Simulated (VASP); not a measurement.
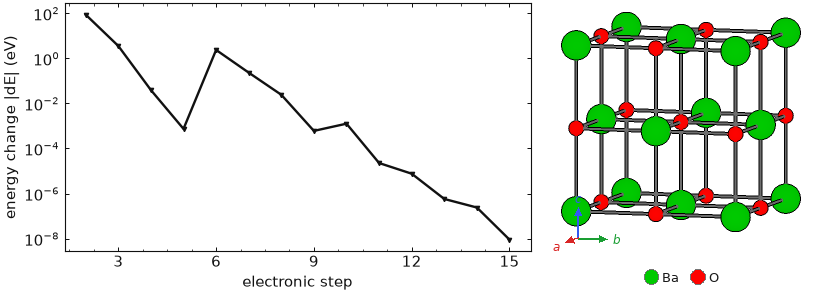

Beside the plot: the structure in its conventional cell.

The plot shows the electronic steps of a calculation: energy change |dE|.

BaO (2 atoms in the cell), run with VASP.

INCAR
```
ENCUT = 520.000000
EDIFF = 1.00e-07
GGA = PE
PREC = Accurate
IBRION = -1
ISIF = 2
NBANDS = 15
NELM = 120
NSW = 0
LASPH = .TRUE.
LCHARG = .FALSE.
LWAVE = .FALSE.
LREAL = .FALSE.
ISMEAR = -5
SIGMA = 0.3
```

KPOINTS
```
KPOINTS created by Atomic Simulation Environment
0
Gamma
8 8 8
0 0 0
```

POSCAR
```
Ba O
 1.0000000000000000
    -0.0000000000000000    2.7719426815501929    2.7719426815501929
     2.7719426815501929    0.0000000000000000    2.7719426815501929
     2.7719426815501929    2.7719426815501929    0.0000000000000000
 Ba  O
   1   1
Cartesian
 -0.0000000000000000  0.0000000000000000  0.0000000000000000
  2.7719426815501929  2.7719426815501929  2.7719426815501929
```

Q: Did the calculation converge?

A: Converged, in 15 steps. The energy change falls unevenly and jumps up by a factor of two or more twice on the way down, most sharply at step 6 (by about 4 orders of magnitude). The jump at step 6 comes where the charge density, held fixed for the first 5 steps, starts to be updated.

Q: Read the energy change at the first and at the last step drawn.

A: It starts near 90 and ends near 9 × 10⁻⁹ eV.

The VASP run behind this (2 atoms in its input) took 19 s of wall time on one MPI rank of Intel Xeon Platinum 8488C. Launch command: `mpirun -np 1 vasp_std`. The host was shared, so the time is rough.
